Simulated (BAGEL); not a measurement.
# RI-MP2/cc-pVTZ (density fitting with qzvpp-jkfit) run of MgBrCl (SMILES [Cl][Mg][Br])

What is the energy change on altering one bond length of MgBrCl at RI-MP2/cc-pVTZ (density fitting with qzvpp-jkfit)? 

The calculation is run with BAGEL 1.2.2.

5 further runs of the same task are left out: 5 that didn't finish. Runs told in other sessions of the task aren't counted.

### 1 Starting point

MgBrCl has 3 atoms, charge 0, and is taken as a singlet. SMILES: `[Cl][Mg][Br]`. The shape is that of a PBE0-D4/def2-TZVP optimisation.

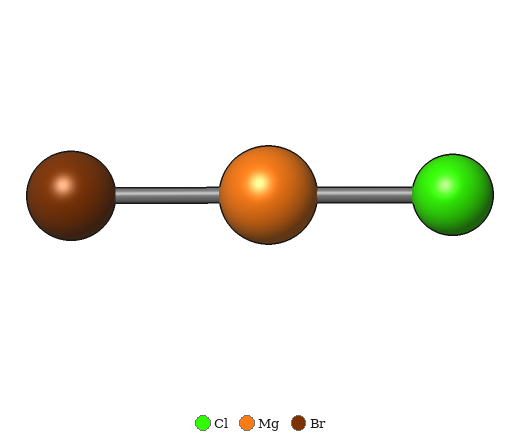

The structure, seen from a chosen angle (chlorine green, magnesium orange, bromine brown).

### 2 The energy at RI-MP2/cc-pVTZ (density fitting with qzvpp-jkfit)

Input file input.json:

```json
{ "bagel" : [

{
  "title" : "molecule",
  "basis" : "cc-pvtz.json",
  "df_basis" : "qzvpp-jkfit",
  "angstrom" : true,
  "geometry" : [
    { "atom" : "Cl", "xyz" : [    0.860600,    1.907700,    0.671400 ] },
    { "atom" : "Mg", "xyz" : [    0.013600,    0.022500,    0.010200 ] },
    { "atom" : "Br", "xyz" : [   -0.885000,   -1.995100,   -0.694800 ] }
  ]
},
{
  "title" : "hf"
},
{
  "title" : "mp2",
  "ncore" : 15
}

]}
```

The basis set cc-pVTZ is read from a file made from the Basis Set Exchange's data (not shown).

Run with:

```sh
BAGEL_NUM_THREADS=1 BAGEL input.json > input.out
```

What it wrote:

```text
* using 1 threads per process

  ===============================================================
  ===============================================================

  *** Geometry ***

  { "atom" : "Cl", "xyz" : [      1.626298,      3.605031,      1.268762 ] },
  { "atom" : "Mg", "xyz" : [      0.025700,      0.042519,      0.019275 ] },
  { "atom" : "Br", "xyz" : [     -1.672408,     -3.770193,     -1.312982 ] },

  Number of auxiliary basis functions:      506

  Since a DF basis is specified, we compute 2- and 3-index integrals:
    o Being stored without compression. Storage requirement is 0.050 GB

  Number of basis functions:      111
  Number of electrons      :       64

    * METHOD: MOLECULE                             0.29

  *** RHF ***

  === Nuclear Repulsion ===
   215.7628514398

      * DIIS with orbital gradients will be used.

  === RHF iteration (cc-pvtz.json) ===
      0      -3231.71361713          0.00819691           0.12
      1      -3231.76146162          0.00348968           0.12
      2      -3231.77019201          0.00053394           0.12
      3      -3231.77052678          0.00012651           0.12
      4      -3231.77054972          0.00003993           0.12
      5      -3231.77055197          0.00001036           0.12
      6      -3231.77055214          0.00000246           0.12
      7      -3231.77055214          0.00000080           0.12
      8      -3231.77055214          0.00000024           0.12
      9      -3231.77055214          0.00000007           0.12
     10      -3231.77055214          0.00000002           0.12
     11      -3231.77055214          0.00000001           0.12
    * SCF iteration converged.

    * Permanent dipole moment:
           (    0.019925,     0.027457,     0.012168) a.u.

    * METHOD: HF                                   1.71

  *** RHF ***

  === Nuclear Repulsion ===
   215.7628514398

      * DIIS with orbital gradients will be used.

  === RHF iteration (cc-pvtz.json) ===
      0      -3231.77055214          0.00000000           0.12
    * SCF iteration converged.

    * Permanent dipole moment:
           (    0.019925,     0.027457,     0.012168) a.u.

  === DF-MP2 calculation ===

    * freezing 15 orbitals
    * 3-index integral transformation done
    * assembly done

      MP2 correlation energy:   -0.4623693203      0.09

      MP2 total energy:       -3232.2329214625

    * METHOD: MP2                                  0.34

  ===============================================================
```

Wall time 2.5 s (1 thread of Arm Neoverse V2, shared host); peak memory 0.16 GiB.

### 3 The distorted shape

Input file job.json:

```json
{ "bagel" : [

{
  "title" : "molecule",
  "basis" : "cc-pvtz.json",
  "df_basis" : "qzvpp-jkfit",
  "angstrom" : true,
  "geometry" : [
    { "atom" : "Cl", "xyz" : [       0.995383,       2.210323,       0.777144 ] },
    { "atom" : "Mg", "xyz" : [       0.148383,       0.325123,       0.115944 ] },
    { "atom" : "Br", "xyz" : [      -0.885000,      -1.995100,      -0.694800 ] }
  ]
},

{ "title" : "hf" },

{ "title" : "mp2", "ncore" : 15 }

]}
```

The basis set cc-pVTZ is read from a file made from the Basis Set Exchange's data (not shown).

Run with:

```sh
BAGEL_NUM_THREADS=1 BAGEL job.json > job.out
```

What it wrote:

```text
* using 1 threads per process

  ===============================================================
  ===============================================================

  *** Geometry ***

  { "atom" : "Cl", "xyz" : [      1.881001,      4.176905,      1.468589 ] },
  { "atom" : "Mg", "xyz" : [      0.280403,      0.614393,      0.219102 ] },
  { "atom" : "Br", "xyz" : [     -1.672408,     -3.770193,     -1.312982 ] },

  Number of auxiliary basis functions:      506

  Since a DF basis is specified, we compute 2- and 3-index integrals:
    o Being stored without compression. Storage requirement is 0.050 GB

  Number of basis functions:      111
  Number of electrons      :       64

    * METHOD: MOLECULE                             0.29

  *** RHF ***

  === Nuclear Repulsion ===
   198.2152896710

      * DIIS with orbital gradients will be used.

  === RHF iteration (cc-pvtz.json) ===
      0      -3231.69012665          0.00854802           0.12
      1      -3231.74330102          0.00385213           0.12
      2      -3231.75430724          0.00050651           0.12
      3      -3231.75461726          0.00013192           0.12
      4      -3231.75464083          0.00003902           0.12
      5      -3231.75464304          0.00001117           0.12
      6      -3231.75464323          0.00000258           0.12
      7      -3231.75464324          0.00000083           0.12
      8      -3231.75464324          0.00000026           0.12
      9      -3231.75464324          0.00000007           0.12
     10      -3231.75464324          0.00000002           0.12
     11      -3231.75464324          0.00000001           0.12
    * SCF iteration converged.

    * Permanent dipole moment:
           (   -0.216576,    -0.503265,    -0.173322) a.u.

    * METHOD: HF                                   1.69

  *** RHF ***

  === Nuclear Repulsion ===
   198.2152896710

      * DIIS with orbital gradients will be used.

  === RHF iteration (cc-pvtz.json) ===
      0      -3231.75464324          0.00000000           0.12
    * SCF iteration converged.

    * Permanent dipole moment:
           (   -0.216576,    -0.503266,    -0.173323) a.u.

  === DF-MP2 calculation ===

    * freezing 15 orbitals
    * 3-index integral transformation done
    * assembly done

      MP2 correlation energy:   -0.4598995595      0.09

      MP2 total energy:       -3232.2145427983

    * METHOD: MP2                                  0.34

  ===============================================================
```

Run time: 2.5 s. Hardware: 1 thread of Arm Neoverse V2, shared host; peak memory 0.16 GiB.

### 4 Outcome

Level: RI-MP2/cc-pVTZ (density fitting with qzvpp-jkfit), 15 core orbitals frozen.

| quantity | value |
| --- | --- |
| first shape: total energy | -3232.23292 Eh |
| first shape: correlation energy (15 core orbitals frozen) | -462.4 mEh |
| distorted shape: total energy | -3232.21454 Eh |
| distorted shape: correlation energy (15 core orbitals frozen) | -459.9 mEh |
| energy change with the Mg2–Br3 bond stretched from 2.318 to 2.666 Å | 0.500 eV |

In words: With the Mg2–Br3 bond stretched from 2.318 to 2.666 Å the energy rises by 0.50 eV (48.3 kJ/mol). The first shape isn't relaxed at this level, so the change isn't measured from a minimum.
